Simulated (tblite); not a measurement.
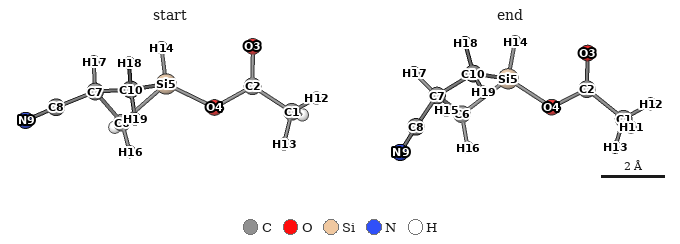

The structure of C$_{6}$H$_{9}$NO$_{2}$Si before (left) and after (right) a relaxation, at one scale.

Style: ball-and-stick. Shown face on.

Method: GFN2-xTB geometry optimisation, gas phase in tblite. 

**What changed between the two?**

The largest move after the best rigid fit is that of N9, 1.60 Å. By element the largest moves are N 1.60 Å, C 0.95 Å, H 0.90 Å, O 0.66 Å, Si 0.33 Å. Among the contacts that change: C6–C10 2.072 → 2.374 Å, Si5–C10 1.837 → 1.906 Å, C2–O3 1.269 → 1.200 Å, O4–Si5 1.714 → 1.657 Å. Bond angles that change, for instance: C6–C7–C10 86.3° → 100.0°, C6–Si5–C10 67.5° → 77.1°, C6–Si5–H14 110.1° → 118.2°. Among other motions, torsion angles change about C7–C10 by about 35°, C6–C7 by about 30°, C1–C2 by about 30°. Over 110 geometry steps the energy falls by 141.6 kJ/mol. The run took 1.7 s on 1 thread of Arm Neoverse N1, with other jobs on the host.
